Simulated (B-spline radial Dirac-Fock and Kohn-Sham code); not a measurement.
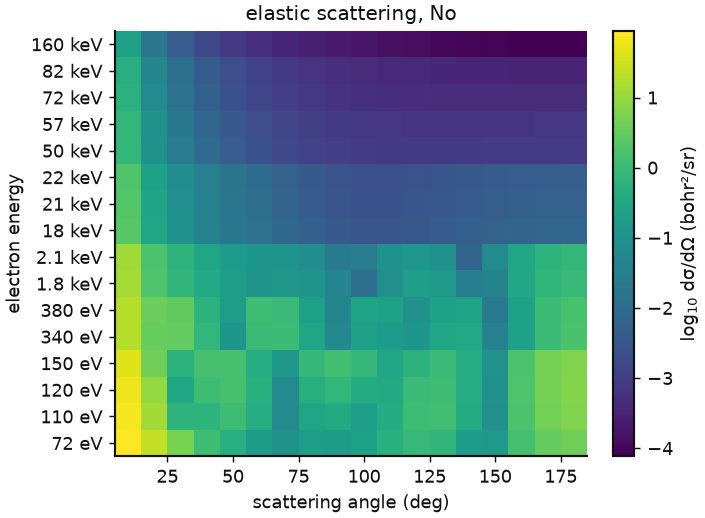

A map of the differential cross section for elastic electron scattering over angle and energy (one row an energy, not to scale). The figure is for atomic No. Computed with a B-spline radial code: Dirac partial waves in the static Dirac–Fock field with Furness–McCarthy exchange, no polarisation or absorption.

Question: At which energies and angles does the cross section have minima?

Answer: The deepest dip lies at 2.14 keV and 140° (0.0068 bohr²/sr). Marked minima (at least 40 % below the values at larger angles) show at 72 eV (70°, 90° and 150°); 110 eV (30°, 70°, 100° and 150°); 120 eV (30°, 70°, 110° and 150°); 340 eV (50°, 90°, 120° and 150°); 1.8 keV (60°, 100° and 140°), and at further energies up to 22 keV; above that any minima are shallower. At 90° the cross section goes from 0.16 bohr²/sr at 72 eV to 2.1 × 10⁻⁴ at 160 keV. The model is rough under about 200 eV.
